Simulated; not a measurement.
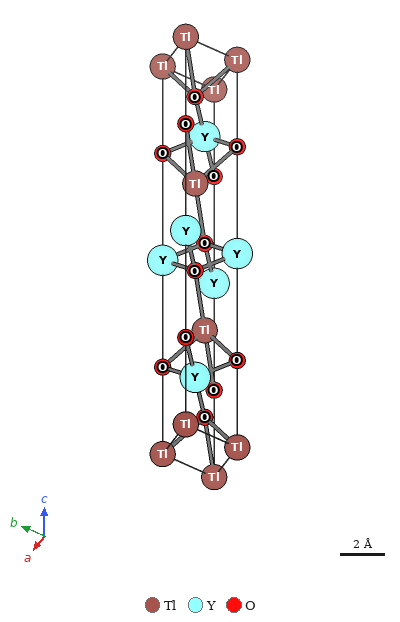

*The input geometry (ball-and-stick view of the cell 3 times as large as that of the calculation, set on its symmetry axes, seen at an oblique angle).*

YTlO$_{2}$: single-point calculation (part 1 of 2)

YTlO$_{2}$ (R-3m, 4 atoms in the cell), computed with DFT, HSE06, plane waves, PAW, no spin polarisation (unnamed code).

The structure was built on a prototype by a generator; it need not be a known phase. The geometry comes from this level: r2SCAN.

**Input file**
```yaml
crystal:
  lattice:
    - [1.739239458, 1.0041503693, 6.4432884887]
    - [-1.739239458, 1.0041503693, 6.4432884887]
    - [0.0, -2.0083007386, 6.4432884887]
  atoms:
    - { symbol: Tl, position: [1.0, 0.0, 0.0] }
    - { symbol: "Y", position: [0.5, 0.5, 0.5] }
    - { symbol: O, position: [0.2243030574, 0.2243030574, 0.2243030574] }
    - { symbol: O, position: [0.7756969426, 0.7756969426, 0.7756969426] }
kpoints:
  mp_grid: { grid: [6, 6, 6] }
  band_path:
    path:
      - [0.0, 0.0, 0.0]
      - [0.5, 0.5, 0.5]
      - [0.8171416839, 0.1828583161, 0.5]
      - [0.5, -0.1828583161, 0.1828583161]
      - [0.5, 0.0, 0.0]
      - [0.341429158, -0.341429158, 0.0]
      - [0.658570842, 0.0, 0.341429158]
      - [0.5, 0.0, 0.5]
      - [0.0, 0.5, 0.5]
    npoints: 1
hamiltonian:
  xc: hse06
scf:
  occupations: { method: fixed }
  n_extra_bands: 5
output:
  forces: true
  stress: true
  eigenvalues: true
  write_density: true
  write_potential: true
  elf: true
  volumetric_format: npy
```

Launched with:
```bash
dft run input.yaml --threads 4 --pin off --max-ram 5529MiB --backend cpu --events-out ev --progress --plain --runs-dir out
```

**The program's output**
```
Warning: output.stress: scf.convergence.dr2_threshold = 1e-7 eV (the SCF's general default) is looser than the 4e-10 eV advised for a printed stress (1e-10 eV for each atom of the cell: 4). What an SCF threshold leaves in a stress goes as its square root, and in the free energy as the threshold itself, and one threshold admits the most on a small cell: of the crystals measured, under no hybrid functional and no lock of the moments, on runs that ended without the residual-converged pass, on stresses that held no estimate of that error, the worst erred by over 100 MPa in a component at 1e-7 eV an atom and by under 5 at 1e-10. Set scf.convergence.dr2_threshold to 4e-10 eV or tighter. The threshold is an SCF's pass mark: one that does not reach it within its budget of iterations ends unconverged, or closes short of it on a stop that the run arms, and scf.convergence.dr2_threshold's page says what that costs each kind of run
Warning: output.stress: scf.exx.energy_threshold = 1e-6 eV is looser than the 4e-8 eV advised for a stress under a hybrid functional (1e-8 eV for each atom of the cell: 4). Every SCF of the exchange loop can meet its threshold on dr2 while the loop round them stops early: no threshold on dr2 bounds what that leaves in the stress. Set scf.exx.energy_threshold to 4e-8 eV or tighter. The threshold is the loop's pass mark: a loop that does not reach it within its budget of cycles ends unconverged, and scf.exx.energy_threshold's page has the law
basis.fft_grid_basis auto: the FFT boxes are laid along the combinations [[1, -1, 0], [0, 1, 0], [0, -1, 1]] of the cell's own vectors, 3.478, 6.749 and 3.478 Å long. The dense box has 24×48×24 points. Along the cell's own vectors, as sized, it would have 48×48×48, 4.00 times as many. Of the 12 symmetry operations that the crystal satisfies within crystal.symmetry.tolerance (time reversal apart; of a slab, those that keep its plane) the dense box along the cell's own vectors carries 12, and the one as laid loses 8 of those. basis.fft_grid_basis: typed keeps the cell's own vectors: state it where this run's energies or levels are differenced outside the engine with another run's, or held beside a run that keeps those vectors. Those combinations have planes normal to reciprocal vector 3, as the cell's own vectors have. Each planar average written beside output.write_density, output.write_potential has a row for each plane of the box: 24. The volumetric files lie along those combinations, not along the cell's own vectors: a cube or XSF file states them, and fields.json those of NumPy files.
scf.n_extra_bands = 5 over 18 filled bands (N_el = 36.0): the run solves 23 bands
Engine: dft, aarch64-unknown-linux-gnu
Pseudopotentials: kind: paw
Pseudopotential: Tl, paw, valence charge 13, recommended cutoff 420 eV (normal), Tl.paw
Pseudopotential: Y, paw, valence charge 11, recommended cutoff 420 eV (normal), Y.paw
Pseudopotential: O, paw, valence charge 6, recommended cutoff 420 eV (normal), O.paw
Functional definition: HSE06
  parameter a = 0.25
  parameter omega = 0.11/bohr
  exchange = pbe_x - a*pbe_x_sr(omega) + a*exact_x_sr(omega)
  correlation = pbe_c
davidson cushion auto → on  (no smearing: the cushion is to keep the highest requested band from converging to the state above it; pin scf.eigensolver.cushion to override)
Crystal: 4 atoms, lattice volume = 67.518 Å³
Basis set: ecut = 420 eV, 1311 PW (Γ), FFT grids on a1−a2, a2, −a2+a3, exchange–correlation on 48×96×48 points (8 copies of the dense FFT grid, shifted against one another)
Bands: 23, of which v1, the nominal top of the filled ones, is band 18 counted from 1 (17 counted from 0)
Symmetry: 12 space group operations
Space group: R-3m (ITA 166), of the structure as read, at distance tolerance 4.1e-5 Å
k-points: 32 of 216
Non-local potential: Tl, projectors of the file, l = 0: 2, l = 1: 2, l = 2: 2, l = 3: 1
Non-local potential: Y, projectors of the file, l = 0: 3, l = 1: 2, l = 2: 2, l = 3: 1
Non-local potential: O, projectors of the file, l = 0: 2, l = 1: 2, l = 2: 1
PAW form: soft (Blöchl's): semilocal exchange-correlation on the pseudo side does not see the compensation charge
PAW frozen core: Tl, regenerated for the run's functional, and the local potential with it (the file was generated under x = pbe(κ = 0.804, μ = 0.2195149727645171), c = pbe(β = 0.06672455060314922))
PAW frozen core: Y, regenerated for the run's functional, and the local potential with it (the file was generated under x = pbe(κ = 0.804, μ = 0.2195149727645171), c = pbe(β = 0.06672455060314922))
PAW frozen core: O, regenerated for the run's functional, and the local potential with it (the file was generated under x = pbe(κ = 0.804, μ = 0.2195149727645171), c = pbe(β = 0.06672455060314922))
PAW one-centre angular grid: Tl, 590 points (default); XC on 64 Gauss nodes
PAW one-centre angular grid: Y, 590 points (default); XC on 64 Gauss nodes
PAW one-centre angular grid: O, 110 points (default); XC on 96 Gauss nodes
Initial density: superposition of atomic densities (neutral atoms: chi_scale 0, normalization atom), corrected by the library's trained network
Initial wavefunctions: pseudopotential atomic-orbital guess
Functional: x = pbe(κ = 0.804, μ = 0.2195149727645171), c = pbe(β = 0.06672455060314922), warm-up for x = pbe(κ = 0.804, μ = 0.2195149727645171) + 0.25 (exact − pbe) at short range (hse, ω = 0.20786987370883472 Å⁻¹), c = pbe(β = 0.06672455060314922); HSE06 as pw.x's `hse` composes it (authors' and Libxc's form: `xc: wpbeh`)
SCF iter   1: F=—  HF=-16432.161765 eV  |F-HF|=—  |Δ(HF+E_count)|=         —  Δρ=1.78e-3  dr2=7.37e-3  ethr=1.77e-3  ⟨swp⟩=5.6  Hψ=3210  notcnv=0
preconditioner: auto → none  [insulator: Δε(μ)=1.573 eV  Ē_g=14.576 eV  n_scr=16 (ndim 8)  ℏωp=26.4 eV  f_vac=0.000]
SCF iter   2: F=—  HF=-16432.160908 eV  |F-HF|=—  |Δ(HF+E_count)|=   8.58e-4  Δρ=1.09e-3  dr2=1.54e-3  ethr=2.05e-5  ⟨swp⟩=4.7  Hψ=2306  notcnv=0  defer=2
SCF iter   3: F=-16432.160550 eV  HF=-16432.160607 eV  |F-HF|=5.73e-5  |Δ(HF+E_count)|=   3.00e-4  Δρ=5.78e-4  dr2=1.90e-4  ethr=4.27e-6  ⟨swp⟩=3.6  Hψ=1980  notcnv=0
SCF 1 stopped early in 3 iterations: F = -16432.160550 eV  dr2 = 1.90e-4
  greatest PAW one-centre occupation: 0.993 electrons in one spin orbital (limit 2), on the Y atom at site 1 (counted from 0), in its partial waves of l = 0
Initial density: handed on by an earlier stage of this run
Initial wavefunctions: those handed on with the density
Functional: x = pbe(κ = 0.804, μ = 0.2195149727645171) + 0.25 (exact − pbe) at short range (hse, ω = 0.20786987370883472 Å⁻¹), c = pbe(β = 0.06672455060314922); HSE06 as pw.x's `hse` composes it (authors' and Libxc's form: `xc: wpbeh`)
Exchange kernel: α = 0.2500, screened, ω = 0.2079 Å⁻¹, Wigner–Seitz truncation, v(0) = 1045.9864 eV·Å³, q-mesh 6×6×6, nearest image of the exchange supercell L = 20.87 Å, pair-density grid 20×45×20, without the augmentation charges, whose exchange is taken in its separable form by FFT convolution over the k-point mesh (the finest that the files' search goes to), smooth part of the exact exchange by density-matrix convolution
Frozen-core exchange: fock
SCF iter   1: F=—  HF=-16437.658448 eV  |F-HF|=—  |Δ(HF+E_count)|=         —  Δρ=1.01e-2  dr2=1.14e-1  ethr=5.27e-6  ⟨swp⟩=7.5  Hψ=3685  notcnv=0
preconditioner: auto → none  [insulator: Δε(μ)=2.425 eV  Ē_g=16.807 eV  n_scr=16 (ndim 8)  ℏωp=26.4 eV  f_vac=0.000]
SCF iter   2: F=—  HF=-16437.637132 eV  |F-HF|=—  |Δ(HF+E_count)|=   2.13e-2  Δρ=1.02e-2  dr2=5.52e-2  ethr=5.27e-6  ⟨swp⟩=5.0  Hψ=2977  notcnv=0
SCF iter   3: F=—  HF=-16437.625625 eV  |F-HF|=—  |Δ(HF+E_count)|=   1.15e-2  Δρ=2.30e-3  dr2=5.00e-3  ethr=5.27e-6  ⟨swp⟩=4.3  Hψ=2496  notcnv=0
SCF iter   4: F=—  HF=-16437.639635 eV  |F-HF|=—  |Δ(HF+E_count)|=   1.40e-2  Δρ=1.46e-3  dr2=2.00e-3  ethr=5.27e-6  ⟨swp⟩=3.7  Hψ=2361  notcnv=0
iter 5 solved again at ethr=8.74e-8 eV; its pass at ethr=5.25e-6 eV (dr2=3.15e-5 eV) is discarded
SCF iter   5: F=—  HF=-16437.639038 eV  |F-HF|=—  |Δ(HF+E_count)|=   5.97e-4  Δρ=2.43e-4  dr2=4.23e-5  ethr=8.74e-8  ⟨swp⟩=3.8  Hψ=3779  notcnv=0
SCF iter   6: F=—  HF=-16437.639186 eV  |F-HF|=—  |Δ(HF+E_count)|=   1.48e-4  Δρ=1.42e-4  dr2=1.32e-5  ethr=8.74e-8  ⟨swp⟩=4.6  Hψ=2293  notcnv=0  defer=2
SCF iter   7: F=-16437.639183 eV  HF=-16437.639182 eV  |F-HF|=2.42e-7  |Δ(HF+E_count)|=   3.44e-6  Δρ=1.97e-5  dr2=3.79e-7  ethr=3.58e-8  ⟨swp⟩=3.1  Hψ=1823  notcnv=0
SCF 2 stopped early in 7 iterations: F = -16437.639183 eV  dr2 = 3.79e-7
  Residual-converged pass: ⟨swp⟩=4.0  Hψ=2193  notcnv=0  max |occ|·‖R‖ = 6.3e-6 eV (tolerance 6.7e-6 eV)  dr2=3.77e-7  dr2_onsite=2.80e-8  max |Δocc| = 0.0e0
  greatest PAW one-centre occupation: 0.995 electrons in one spin orbital (limit 2), on the Y atom at site 1 (counted from 0), in its partial waves of l = 0
hybrid outer 1: dexx = +1.641e-2 eV, tail = 2.09e-5 eV
Exchange kernel: α = 0.2500, screened, ω = 0.2079 Å⁻¹, Wigner–Seitz truncation, v(0) = 1045.9864 eV·Å³, q-mesh 6×6×6, nearest image of the exchange supercell L = 20.87 Å, pair-density grid 20×45×20, without the augmentation charges, whose exchange is taken in its separable form by FFT convolution over the k-point mesh (the finest that the files' search goes to), smooth part of the exact exchange by density-matrix convolution
Frozen-core exchange: fock
SCF iter   1: F=—  HF=-16437.639015 eV  |F-HF|=—  |Δ(HF+E_count)|=         —  Δρ=7.85e-5  dr2=3.20e-6  ethr=2.91e-7  ⟨swp⟩=3.5  Hψ=1824  notcnv=0
preconditioner: auto → none  [insulator: Δε(μ)=2.273 eV  Ē_g=16.738 eV  n_scr=16 (ndim 8)  ℏωp=26.4 eV  f_vac=0.000]
SCF iter   2: F=—  HF=-16437.639014 eV  |F-HF|=—  |Δ(HF+E_count)|=   7.61e-7  Δρ=2.26e-5  dr2=1.23e-7  ethr=8.67e-9  ⟨swp⟩=3.9  Hψ=2224  notcnv=0
SCF iter   3: F=—  HF=-16437.639014 eV  |F-HF|=—  |Δ(HF+E_count)|=   2.89e-7  Δρ=8.51e-6  dr2=2.41e-8  ethr=2.72e-10  ⟨swp⟩=5.3  Hψ=2330  notcnv=0  defer=9
SCF iter   4: F=—  HF=-16437.639014 eV  |F-HF|=—  |Δ(HF+E_count)|=   6.90e-9  Δρ=1.85e-6  dr2=1.13e-9  ethr=6.41e-11  ⟨swp⟩=3.0  Hψ=1914  notcnv=0
SCF iter   5: F=-16437.639014 eV  HF=-16437.639014 eV  |F-HF|=1.71e-10  |Δ(HF+E_count)|=   7.73e-9  Δρ=7.10e-7  dr2=3.51e-10  ethr=1.83e-12  ⟨swp⟩=6.1  Hψ=2656  notcnv=0  defer=22
SCF 3 converged in 5 iterations: F = -16437.639014 eV  dr2 = 3.51e-10
  Residual-converged pass: ⟨swp⟩=2.8  Hψ=1509  notcnv=0  max |occ|·‖R‖ = 6.2e-7 eV (tolerance 6.3e-7 eV)  dr2=3.52e-10  dr2_onsite=2.72e-11  max |Δocc| = 0.0e0
```

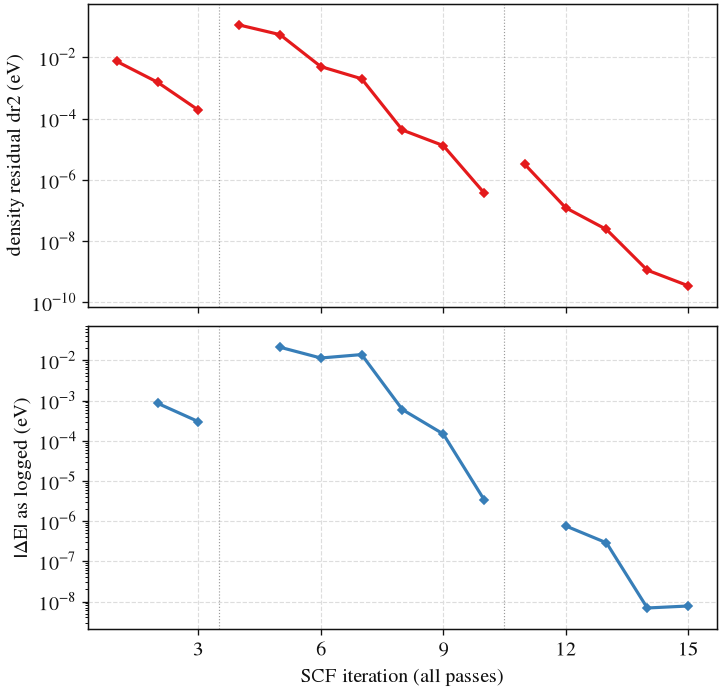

*Convergence of the self-consistent field: density residual dr2 and size of the energy change against the SCF iteration. The run starts with a semilocal functional; after that each stretch between dotted lines is one SCF of the hybrid functional between two exact rebuilds of the exchange operator by the outer loop. Early passes are stopped at a loose threshold.*

The passes take 3, 7 and 5 iterations.

```
hybrid outer 2: dexx = +3.668e-7 eV, tail = 6.56e-9 eV, Δε = 1.53e-3 eV (about 2.95e-5 eV left of the loop's levels), ΔF = 4.37e-3 eV/Å (tail 3.92e-4)
NSCF: frozen V_eff on 9 k-points
hybrid SCF converged: 2 outer / 12 inner (+3 warm-up), last move |dexx| = 3.67e-7 eV, tail = 6.56e-9 eV
Stability not checked: this state was not tested for a lower state beside it, because the functional holds exact exchange (a hybrid, or Hartree-Fock), whose exchange loop this test does not read (fock_operator; see scf.lower_state_search)
Free energy (F): -16437.639014 eV
Frozen-core exchange: fock
Harris-Foulkes:  -16437.639014 eV  (|F-HF|=1.71e-10)
Internal energy: -16437.639014 eV  (E = F + TS)
E sigma→0 (E₀):  -16437.639014 eV
Fermi energy:    8.410596 eV
--- Per-component energies (eV) ---
  E_band       = -131.375134
  E_kinetic    = 992.507734
  E_local      = -2023.938704  (includes V_loc(G=0)·N_el)
  E_nonlocal   = 459.845339
  E_hartree    = 716.934120
  E_xc         = -443.313119
  E_vxc        = -424.520971  (∫ρ·V_xc dr)
  E_exx        = -93.933679  (= α·E_x^exact, valence–valence)
  E_paw        = -13327.763803  (= ΣΔE_a)
  E_vpaw       = -381.274447  (= ΣTr[D̂ρ^β])
  E_aug_tail   = 0.004812  (compensation charges beyond the density's cutoff)
  E_ewald      = -2718.051731
  E_core_change = 0.070014  (= ΣΔE_core)
  E_smearing   = -0.000000  (= −TS)
  E_closure    = -0.000000  (closes the sum)
  Σ components = -16437.639014   (vs F -16437.639014, Δ=0.00e0)
```

Run time: the HSE06 single point behind this (4 atoms in its input) took 1.7 min on 4 threads of Arm Neoverse V1, with a peak memory of 3.2 GiB. The host was shared, and the unnamed code was a development build.
